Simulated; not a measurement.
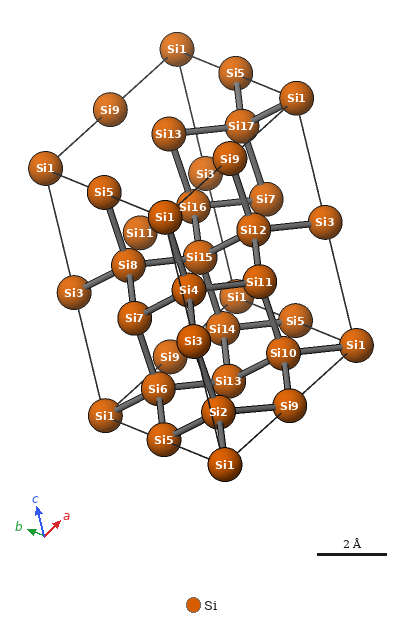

Fig. 1: The input geometry (ball-and-stick view of the cell of the calculation, seen slightly off an axis; atoms are numbered from 1 in the order of the input). Near neighbours in the crystal (not all of them lie inside the picture): Si has 5 Si at 2.31 to 2.39 Å; Si has 4 Si at 2.31 to 2.39 Å.

# Si: molecular dynamics (part 1 of 4)

- system: Si (defect cell, 17 atoms in the cell)
- method: DFT PBE, scalar-relativistic, plane waves, PAW, PAW set soft_1, no spin polarisation

It belongs to a series of runs on one base structure; here: dynamics from the start. Figures and captions count atoms from 1; the log counts them from 0 in places.

## Input file
```yaml
crystal:
  lattice:
    - [0.0, 5.43, 5.43]
    - [5.43, 0.0, 5.43]
    - [5.43, 5.43, 0.0]
  atoms:
    - { symbol: Si, position: [0.0026175, -0.00718353, 0.00223659] }
    - { symbol: Si, position: [0.12819266, 0.12168576, 0.12813465] }
    - { symbol: Si, position: [-0.00144514, 0.00035927, 0.50050009] }
    - { symbol: Si, position: [0.1282466, 0.12167777, 0.62186845] }
    - { symbol: Si, position: [0.0024195, 0.50203434, 0.00217062] }
    - { symbol: Si, position: [0.1258477, 0.62442742, 0.12476342] }
    - { symbol: Si, position: [0.00250107, 0.50205066, 0.49316883] }
    - { symbol: Si, position: [0.12812094, 0.62802215, 0.62187325] }
    - { symbol: Si, position: [0.50064069, 0.00027346, -0.00131567] }
    - { symbol: Si, position: [0.62236466, 0.12159979, 0.12800863] }
    - { symbol: Si, position: [0.50069105, 0.0002763, 0.50036657] }
    - { symbol: Si, position: [0.62494744, 0.12502259, 0.6250181] }
    - { symbol: Si, position: [0.49429323, 0.50184433, 0.00191707] }
    - { symbol: Si, position: [0.62224219, 0.62796861, 0.12800896] }
    - { symbol: Si, position: [0.50056865, 0.49870979, 0.5003419] }
    - { symbol: Si, position: [0.62229614, 0.62796083, 0.6217235] }
    - { symbol: Si, position: [0.87583353, 0.37440516, 0.87477773] }
basis:
  ecutwfc: 420.0
kpoints:
  mp_grid: { grid: [2, 2, 2] }
hamiltonian:
  xc: pbe
  pseudopotentials: { kind: paw, paw: { folder: soft_1 } }
scf:
  occupations: { method: fermi_dirac, width: 0.05 }
  lower_state_search: "off"
md:
  timestep: 3.0
  n_steps: 90
  ensemble: nve
  temperature: 1800.0
  initial_velocities: maxwell_boltzmann
  seed: 727399
```

Hardware: 1 thread of AMD EPYC (Zen 3), 64 GiB of memory available, shared host.

Command:
```bash
dft run input.yaml --threads 1 --pin off --max-ram 3072MiB --backend cpu --events-out ev --progress --plain --runs-dir out
```

## What the program printed
```
Warning: md: disabling space-group detection — thermal motion breaks the input geometry's symmetry, so no spatial operation reduces the k-mesh or symmetrises the density; time reversal is kept, so that k and −k are solved as one point where they differ and the mesh holds both, and exact exchange and, on two spinor components, a DFT+U term hold to it where the run has them: on two components no moment then forms, and a state that bears one, which a typed moment (crystal.atoms[].spin; refused beside efield: under a hybrid functional) reaches, can lie lower, under hf by electronvolts; crystal.symmetry.detect: false (a key that needs symmetry detection or time reversal refuses this as the deck is read) with time_reversal: false beside it drops time reversal too
Engine: dft, x86_64-unknown-linux-gnu
Pseudopotentials: kind: paw
Pseudopotential: Si, paw, valence charge 4, recommended cutoff 420 eV (normal), [file]
Functional definition: PBE
  parameter kappa = 0.804
  parameter beta = 0.06672455060314922
  exchange = pbe_x(kappa = kappa, mu = beta*pi^2/3)
  correlation = pbe_c(beta = beta)
Crystal: 17 atoms, lattice volume = 320.206 Å³
Basis set: ecut = 420 eV, 6231 PW (Γ), exchange–correlation on 108×108×108 points (8 copies of the dense FFT grid, shifted against one another)
Bands: 51, of which v1, the nominal top of the filled ones, is band 34 counted from 1 (33 counted from 0)
Symmetry: 1 space group operations
k-points: 8
Non-local potential: Si, projectors of the file, l = 0: 2, l = 1: 2, l = 2: 1
PAW form: soft (Blöchl's): semilocal exchange-correlation on the pseudo side does not see the compensation charge
PAW one-centre angular grid: Si, 110 points (default); XC on 64 Gauss nodes
Initial density: superposition of atomic densities (chi_scale 0.1, normalization cell)
Initial wavefunctions: pseudopotential atomic-orbital guess
Functional: x = pbe(κ = 0.804, μ = 0.2195149727645171), c = pbe(β = 0.06672455060314922)
SCF iter   1: F=—  HF=-10806.185479 eV  |F-HF|=—  |Δ(HF+E_count)|=         —  Δρ=4.52e-2  dr2=6.39e0  ethr=3.10e-3  ⟨swp⟩=12.1  Hψ=2617  notcnv=0  defer=4
preconditioner: auto → Resta (q_TF=auto, 2.107 Å⁻¹)  ε∞=5.5  [insulator: Δε(μ)=0.168 eV  Ē_g=8.107 eV  σ=0.050 eV  W_gap=0.56  n_scr=58 (ndim 8)  ℏωp=17.1 eV  f_vac=0.000  D(μ)=4.31/eV (n_scr^D=14)  ε∞_Penn≈5.5]
SCF iter   2: F=—  HF=-10805.078341 eV  |F-HF|=—  |Δ(HF+E_count)|=    1.11e0  Δρ=2.61e-2  dr2=2.17e0  ethr=3.10e-3  ⟨swp⟩=2.4  Hψ=512  notcnv=0  defer=21
SCF iter   3: F=—  HF=-10804.562719 eV  |F-HF|=—  |Δ(HF+E_count)|=   5.16e-1  Δρ=2.32e-3  dr2=2.07e-2  ethr=3.10e-3  ⟨swp⟩=3.4  Hψ=754  notcnv=0  defer=21
SCF iter   4: F=—  HF=-10804.577664 eV  |F-HF|=—  |Δ(HF+E_count)|=   1.49e-2  Δρ=7.18e-4  dr2=2.25e-3  ethr=3.04e-5  ⟨swp⟩=2.5  Hψ=652  notcnv=0  defer=29
SCF iter   5: F=—  HF=-10804.580232 eV  |F-HF|=—  |Δ(HF+E_count)|=   2.57e-3  Δρ=1.19e-4  dr2=1.13e-4  ethr=3.30e-6  ⟨swp⟩=2.0  Hψ=639  notcnv=0  defer=29
SCF iter   6: F=—  HF=-10804.580294 eV  |F-HF|=—  |Δ(HF+E_count)|=   6.23e-5  Δρ=3.60e-5  dr2=1.15e-5  ethr=1.66e-7  ⟨swp⟩=2.0  Hψ=588  notcnv=0  defer=29
SCF iter   7: F=—  HF=-10804.580199 eV  |F-HF|=—  |Δ(HF+E_count)|=   9.49e-5  Δρ=8.01e-6  dr2=3.44e-7  ethr=1.69e-8  ⟨swp⟩=2.1  Hψ=561  notcnv=0  defer=28
SCF iter   8: F=—  HF=-10804.580200 eV  |F-HF|=—  |Δ(HF+E_count)|=   3.22e-7  Δρ=2.19e-6  dr2=2.32e-8  ethr=5.06e-10  ⟨swp⟩=2.0  Hψ=648  notcnv=0  defer=28
SCF iter   9: F=-10804.580200 eV  HF=-10804.580200 eV  |F-HF|=4.18e-10  |Δ(HF+E_count)|=   1.99e-8  Δρ=5.98e-7  dr2=2.38e-9  ethr=2.50e-11  ⟨swp⟩=4.9  Hψ=1275  notcnv=0
SCF 1 converged in 9 iterations: F = -10804.580200 eV  dr2 = 2.38e-9
  greatest PAW one-centre occupation: 0.713 electrons in one spin orbital (limit 2), on the Si atom at site 16 (counted from 0), in its partial waves of l = 0
md step     0: t =     0.00 fs  T =  1800.0 K  F+E_penalty+E_count = -10804.58019958 eV  E_kin = 3.722688 eV  conserved = -10800.85751161 eV  (9 SCF iters)
Initial density: handed on by an earlier stage of this run
Initial wavefunctions: those handed on with the density
iter 1 solved again at ethr=6.33e-5 eV; its pass at ethr=3.10e-3 eV (dr2=4.30e-2 eV) is discarded
SCF iter   1: F=—  HF=-10804.426777 eV  |F-HF|=—  |Δ(HF+E_count)|=         —  Δρ=3.23e-3  dr2=4.89e-2  ethr=6.33e-5  ⟨swp⟩=5.8  Hψ=2487  notcnv=0  defer=5
preconditioner: auto → Resta (q_TF=auto, 2.107 Å⁻¹)  ε∞=5.6  [insulator: Δε(μ)=0.168 eV  Ē_g=7.968 eV  σ=0.050 eV  W_gap=0.60  n_scr=58 (ndim 8)  ℏωp=17.1 eV  f_vac=0.000  D(μ)=4.57/eV (n_scr^D=14)  ε∞_Penn≈5.6]
SCF iter   2: F=—  HF=-10804.416560 eV  |F-HF|=—  |Δ(HF+E_count)|=   1.02e-2  Δρ=1.66e-3  dr2=8.95e-3  ethr=6.33e-5  ⟨swp⟩=2.1  Hψ=507  notcnv=0  defer=4
SCF iter   3: F=—  HF=-10804.414754 eV  |F-HF|=—  |Δ(HF+E_count)|=   1.81e-3  Δρ=3.03e-4  dr2=2.40e-4  ethr=1.32e-5  ⟨swp⟩=2.8  Hψ=638  notcnv=0  defer=4
SCF iter   4: F=—  HF=-10804.414754 eV  |F-HF|=—  |Δ(HF+E_count)|=   4.63e-7  Δρ=6.63e-5  dr2=1.71e-5  ethr=3.53e-7  ⟨swp⟩=2.6  Hψ=648  notcnv=0  defer=4
SCF iter   5: F=—  HF=-10804.414712 eV  |F-HF|=—  |Δ(HF+E_count)|=   4.23e-5  Δρ=1.39e-5  dr2=1.31e-6  ethr=2.52e-8  ⟨swp⟩=2.9  Hψ=627  notcnv=0  defer=4
SCF iter   6: F=—  HF=-10804.414680 eV  |F-HF|=—  |Δ(HF+E_count)|=   3.14e-5  Δρ=4.86e-6  dr2=1.05e-7  ethr=1.93e-9  ⟨swp⟩=2.2  Hψ=553  notcnv=0  defer=4
SCF iter   7: F=-10804.414680 eV  HF=-10804.414680 eV  |F-HF|=1.57e-9  |Δ(HF+E_count)|=   9.88e-8  Δρ=8.52e-7  dr2=3.96e-9  ethr=2.50e-11  ⟨swp⟩=5.0  Hψ=1371  notcnv=0
SCF 2 converged in 7 iterations: F = -10804.414680 eV  dr2 = 3.96e-9
md step     1: t =     3.00 fs  T =  1720.7 K  F+E_penalty+E_count = -10804.41468027 eV  E_kin = 3.558689 eV  conserved = -10800.85599092 eV  (7 SCF iters)
[... from here on the SCF iterations and repeated set-up lines of each step are left out, up to the last step ...]
SCF 3 converged in 7 iterations: F = -10803.952539 eV  dr2 = 5.78e-9
md step     2: t =     6.00 fs  T =  1500.4 K  F+E_penalty+E_count = -10803.95253857 eV  E_kin = 3.102996 eV  conserved = -10800.84954267 eV  (7 SCF iters)
md step     3: t =     9.00 fs  T =  1189.9 K  F+E_penalty+E_count = -10803.29981047 eV  E_kin = 2.460995 eV  conserved = -10800.83881539 eV  (7 SCF iters)
md step     4: t =    12.00 fs  T =   868.3 K  F+E_penalty+E_count = -10802.62335121 eV  E_kin = 1.795758 eV  conserved = -10800.82759306 eV  (7 SCF iters)
md step     5: t =    15.00 fs  T =   618.6 K  F+E_penalty+E_count = -10802.09923545 eV  E_kin = 1.279328 eV  conserved = -10800.81990702 eV  (7 SCF iters)
md step     6: t =    18.00 fs  T =   495.9 K  F+E_penalty+E_count = -10801.84547538 eV  E_kin = 1.025674 eV  conserved = -10800.81980162 eV  (6 SCF iters)
md step     7: t =    21.00 fs  T =   503.1 K  F+E_penalty+E_count = -10801.86619181 eV  E_kin = 1.040579 eV  conserved = -10800.82561239 eV  (5 SCF iters)
md step     8: t =    24.00 fs  T =   600.6 K  F+E_penalty+E_count = -10802.07413349 eV  E_kin = 1.242115 eV  conserved = -10800.83201895 eV  (5 SCF iters)
md step     9: t =    27.00 fs  T =   739.5 K  F+E_penalty+E_count = -10802.36562849 eV  E_kin = 1.529390 eV  conserved = -10800.83623812 eV  (5 SCF iters)
md step    10: t =    30.00 fs  T =   883.4 K  F+E_penalty+E_count = -10802.66567901 eV  E_kin = 1.827097 eV  conserved = -10800.83858198 eV  (7 SCF iters)
md step    11: t =    33.00 fs  T =  1009.6 K  F+E_penalty+E_count = -10802.92833602 eV  E_kin = 2.087946 eV  conserved = -10800.84038989 eV  (6 SCF iters)
md step    12: t =    36.00 fs  T =  1102.3 K  F+E_penalty+E_count = -10803.12144947 eV  E_kin = 2.279746 eV  conserved = -10800.84170351 eV  (6 SCF iters)
md step    13: t =    39.00 fs  T =  1152.2 K  F+E_penalty+E_count = -10803.22458975 eV  E_kin = 2.382906 eV  conserved = -10800.84168385 eV  (6 SCF iters)
md step    14: t =    42.00 fs  T =  1158.5 K  F+E_penalty+E_count = -10803.23676765 eV  E_kin = 2.396046 eV  conserved = -10800.84072192 eV  (5 SCF iters)
md step    15: t =    45.00 fs  T =  1127.8 K  F+E_penalty+E_count = -10803.17215854 eV  E_kin = 2.332534 eV  conserved = -10800.83962418 eV  (5 SCF iters)
md step    16: t =    48.00 fs  T =  1068.8 K  F+E_penalty+E_count = -10803.04920440 eV  E_kin = 2.210517 eV  conserved = -10800.83868730 eV  (5 SCF iters)
md step    17: t =    51.00 fs  T =   990.1 K  F+E_penalty+E_count = -10802.88541288 eV  E_kin = 2.047702 eV  conserved = -10800.83771119 eV  (5 SCF iters)
md step    18: t =    54.00 fs  T =   900.5 K  F+E_penalty+E_count = -10802.69892606 eV  E_kin = 1.862436 eV  conserved = -10800.83648972 eV  (5 SCF iters)
md step    19: t =    57.00 fs  T =   810.4 K  F+E_penalty+E_count = -10802.51102426 eV  E_kin = 1.676044 eV  conserved = -10800.83498071 eV  (5 SCF iters)
md step    20: t =    60.00 fs  T =   731.5 K  F+E_penalty+E_count = -10802.34620097 eV  E_kin = 1.512774 eV  conserved = -10800.83342659 eV  (7 SCF iters)
md step    21: t =    63.00 fs  T =   675.0 K  F+E_penalty+E_count = -10802.22824184 eV  E_kin = 1.395931 eV  conserved = -10800.83231053 eV  (5 SCF iters)
md step    22: t =    66.00 fs  T =   648.1 K  F+E_penalty+E_count = -10802.17255864 eV  E_kin = 1.340283 eV  conserved = -10800.83227610 eV  (5 SCF iters)
md step    23: t =    69.00 fs  T =   649.5 K  F+E_penalty+E_count = -10802.17691520 eV  E_kin = 1.343263 eV  conserved = -10800.83365227 eV  (4 SCF iters)
md step    24: t =    72.00 fs  T =   668.1 K  F+E_penalty+E_count = -10802.21767094 eV  E_kin = 1.381781 eV  conserved = -10800.83588976 eV  (5 SCF iters)
md step    25: t =    75.00 fs  T =   687.1 K  F+E_penalty+E_count = -10802.25876559 eV  E_kin = 1.421042 eV  conserved = -10800.83772327 eV  (5 SCF iters)
md step    26: t =    78.00 fs  T =   692.6 K  F+E_penalty+E_count = -10802.27046163 eV  E_kin = 1.432365 eV  conserved = -10800.83809654 eV  (4 SCF iters)
md step    27: t =    81.00 fs  T =   680.9 K  F+E_penalty+E_count = -10802.24507703 eV  E_kin = 1.408232 eV  conserved = -10800.83684483 eV  (5 SCF iters)
md step    28: t =    84.00 fs  T =   660.1 K  F+E_penalty+E_count = -10802.19977011 eV  E_kin = 1.365124 eV  conserved = -10800.83464577 eV  (5 SCF iters)
md step    29: t =    87.00 fs  T =   644.9 K  F+E_penalty+E_count = -10802.16629953 eV  E_kin = 1.333697 eV  conserved = -10800.83260271 eV  (5 SCF iters)
md step    30: t =    90.00 fs  T =   649.1 K  F+E_penalty+E_count = -10802.17417742 eV  E_kin = 1.342498 eV  conserved = -10800.83167909 eV  (7 SCF iters)
md step    31: t =    93.00 fs  T =   678.8 K  F+E_penalty+E_count = -10802.23612523 eV  E_kin = 1.403924 eV  conserved = -10800.83220109 eV  (5 SCF iters)
md step    32: t =    96.00 fs  T =   729.7 K  F+E_penalty+E_count = -10802.34295828 eV  E_kin = 1.509113 eV  conserved = -10800.83384551 eV  (4 SCF iters)
md step    33: t =    99.00 fs  T =   789.2 K  F+E_penalty+E_count = -10802.46818078 eV  E_kin = 1.632127 eV  conserved = -10800.83605343 eV  (5 SCF iters)
md step    34: t =   102.00 fs  T =   840.7 K  F+E_penalty+E_count = -10802.57685958 eV  E_kin = 1.738601 eV  conserved = -10800.83825886 eV  (5 SCF iters)
md step    35: t =   105.00 fs  T =   868.0 K  F+E_penalty+E_count = -10802.63503388 eV  E_kin = 1.795180 eV  conserved = -10800.83985368 eV  (5 SCF iters)
md step    36: t =   108.00 fs  T =   860.0 K  F+E_penalty+E_count = -10802.61902825 eV  E_kin = 1.778654 eV  conserved = -10800.84037430 eV  (5 SCF iters)
md step    37: t =   111.00 fs  T =   814.0 K  F+E_penalty+E_count = -10802.52302571 eV  E_kin = 1.683584 eV  conserved = -10800.83944136 eV  (5 SCF iters)
md step    38: t =   114.00 fs  T =   738.6 K  F+E_penalty+E_count = -10802.36454062 eV  E_kin = 1.527605 eV  conserved = -10800.83693557 eV  (5 SCF iters)
md step    39: t =   117.00 fs  T =   653.4 K  F+E_penalty+E_count = -10802.18489206 eV  E_kin = 1.351427 eV  conserved = -10800.83346535 eV  (5 SCF iters)
md step    40: t =   120.00 fs  T =   584.7 K  F+E_penalty+E_count = -10802.03951021 eV  E_kin = 1.209238 eV  conserved = -10800.83027179 eV  (7 SCF iters)
md step    41: t =   123.00 fs  T =   556.1 K  F+E_penalty+E_count = -10801.97889836 eV  E_kin = 1.150093 eV  conserved = -10800.82880556 eV  (5 SCF iters)
md step    42: t =   126.00 fs  T =   578.7 K  F+E_penalty+E_count = -10802.02674776 eV  E_kin = 1.196798 eV  conserved = -10800.82994994 eV  (5 SCF iters)
md step    43: t =   129.00 fs  T =   645.2 K  F+E_penalty+E_count = -10802.16745513 eV  E_kin = 1.334358 eV  conserved = -10800.83309747 eV  (5 SCF iters)
md step    44: t =   132.00 fs  T =   734.3 K  F+E_penalty+E_count = -10802.35511056 eV  E_kin = 1.518585 eV  conserved = -10800.83652588 eV  (5 SCF iters)
md step    45: t =   135.00 fs  T =   821.8 K  F+E_penalty+E_count = -10802.53850559 eV  E_kin = 1.699700 eV  conserved = -10800.83880581 eV  (5 SCF iters)
md step    46: t =   138.00 fs  T =   891.3 K  F+E_penalty+E_count = -10802.68291468 eV  E_kin = 1.843361 eV  conserved = -10800.83955373 eV  (5 SCF iters)
md step    47: t =   141.00 fs  T =   936.6 K  F+E_penalty+E_count = -10802.77643534 eV  E_kin = 1.937106 eV  conserved = -10800.83932887 eV  (5 SCF iters)
md step    48: t =   144.00 fs  T =   959.1 K  F+E_penalty+E_count = -10802.82242084 eV  E_kin = 1.983655 eV  conserved = -10800.83876611 eV  (5 SCF iters)
md step    49: t =   147.00 fs  T =   963.2 K  F+E_penalty+E_count = -10802.82998166 eV  E_kin = 1.991963 eV  conserved = -10800.83801830 eV  (5 SCF iters)
md step    50: t =   150.00 fs  T =   954.4 K  F+E_penalty+E_count = -10802.81098584 eV  E_kin = 1.973943 eV  conserved = -10800.83704254 eV  (7 SCF iters)
md step    51: t =   153.00 fs  T =   940.1 K  F+E_penalty+E_count = -10802.78025793 eV  E_kin = 1.944226 eV  conserved = -10800.83603223 eV  (5 SCF iters)
md step    52: t =   156.00 fs  T =   927.1 K  F+E_penalty+E_count = -10802.75268086 eV  E_kin = 1.917301 eV  conserved = -10800.83537972 eV  (5 SCF iters)
md step    53: t =   159.00 fs  T =   919.7 K  F+E_penalty+E_count = -10802.73745528 eV  E_kin = 1.902144 eV  conserved = -10800.83531114 eV  (5 SCF iters)
md step    54: t =   162.00 fs  T =   918.3 K  F+E_penalty+E_count = -10802.73477855 eV  E_kin = 1.899096 eV  conserved = -10800.83568284 eV  (5 SCF iters)
md step    55: t =   165.00 fs  T =   919.5 K  F+E_penalty+E_count = -10802.73781801 eV  E_kin = 1.901639 eV  conserved = -10800.83617858 eV  (5 SCF iters)
md step    56: t =   168.00 fs  T =   919.2 K  F+E_penalty+E_count = -10802.73756005 eV  E_kin = 1.901066 eV  conserved = -10800.83649436 eV  (5 SCF iters)
md step    57: t =   171.00 fs  T =   914.2 K  F+E_penalty+E_count = -10802.72725658 eV  E_kin = 1.890696 eV  conserved = -10800.83656082 eV  (5 SCF iters)
md step    58: t =   174.00 fs  T =   902.7 K  F+E_penalty+E_count = -10802.70347543 eV  E_kin = 1.866859 eV  conserved = -10800.83661668 eV  (5 SCF iters)
md step    59: t =   177.00 fs  T =   883.1 K  F+E_penalty+E_count = -10802.66327246 eV  E_kin = 1.826400 eV  conserved = -10800.83687238 eV  (5 SCF iters)
```

The PBE dynamics run behind this (17 atoms in its input) took 12 min of wall time on one thread of AMD EPYC 7R43 (Zen 3). The machine was shared, so the time is rough. The program was a development build.
